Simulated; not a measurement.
## Electronic structure of CH2BLiMg in real space

Input

```
crystal:
  periodic: [false, false, false]
  atoms:
    - {symbol: C, position_ang: [-0.368452, -0.469283, 0.414981]}
    - {symbol: B, position_ang: [0.739416, 0.285137, 0.667303]}
    - {symbol: Li, position_ang: [-0.821923, -1.185134, 2.079654]}
    - {symbol: Mg, position_ang: [-0.943825, -0.449911, -1.504249]}
    - {symbol: H, position_ang: [-1.520060, -0.504301, -3.105565]}
    - {symbol: H, position_ang: [1.704053, 0.931871, 0.931245]}
basis:
  gaussian: {orbitals: def2-TZVPD}
hamiltonian: {xc: pbe0}
output: {forces: true, orbitals: {seedname: orbitals}}
```

Command:

```sh
dft run input.yaml --threads 1 --pin off --max-ram 2610MiB --events-out events.jsonl --progress --plain --runs-dir runs
```

Geometry: B3LYP-D3(BJ)/def2-SVP.

Theory: isolated molecule in a Gaussian basis; Kohn-Sham density functional theory, functional PBE0.

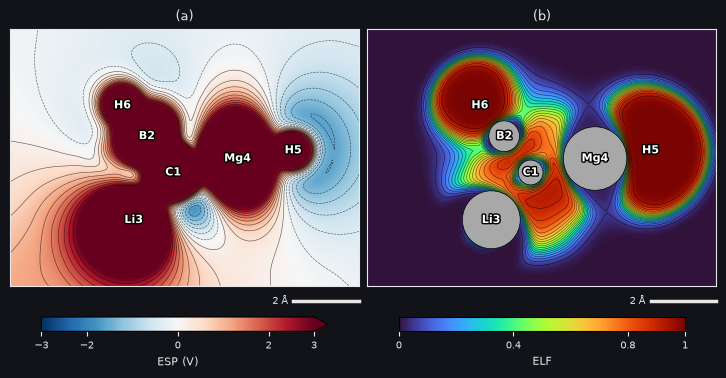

Figure 1. (a) electrostatic potential; (b) electron localisation function on the molecular plane. Grey discs cover the atomic cores in the ELF map.

**What does the map show?**

Atoms in the plane: C, B, Li, Mg and H. C–B (1.36 Å): the ELF peaks at about 0.90 between the atoms, as expected for localised, covalent bonding. C–Li (1.87 Å): the ELF peaks at about 0.85 in the valence shell of C, 0.8 Å from its nucleus, and is about 0.70 at the midpoint. C–Mg (2.00 Å): the ELF peaks at about 0.85 in the valence shell of C, 0.7 Å from its nucleus, and is about 0.40 at the midpoint. Li–B (2.57 Å): the ELF peaks at about 0.85 in the valence shell of B, 0.9 Å from its nucleus, and is about 0.80 at the midpoint. B–H (1.19 Å): the ELF climbs to about 1 towards the hydrogen, as it does in any bond to H (a covalent bond by its length). In this plane, outside the dense part of the molecule, the potential is most negative (−1.8 V) near C1.

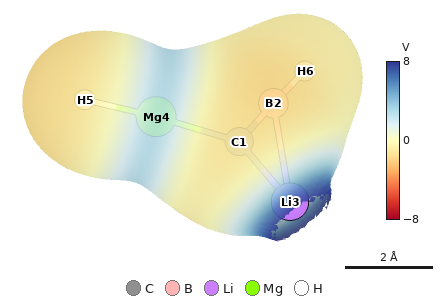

Figure 2. The molecular electrostatic potential painted on the density surface at 0.002 e/bohr³, seen at a tilt; the colour scale runs from red (negative) to blue (positive).

**Which sites attract a positive test charge, and which a negative one?**

A positive charge is drawn to the negative regions and a negative charge to the positive ones. The most negative region (about −1.7 V, or −39 kcal/mol for a unit charge) lies over the π face of C1, the most positive (about +7.6 V, or +175 kcal/mol for a unit charge) over Li3.

Cost: the run behind this (6 atoms in its input) took 8.7 s (wall time) on one thread of Intel Xeon at 2.5 GHz (Skylake/Cascade Lake). The host was shared with other jobs. The program was a development build.
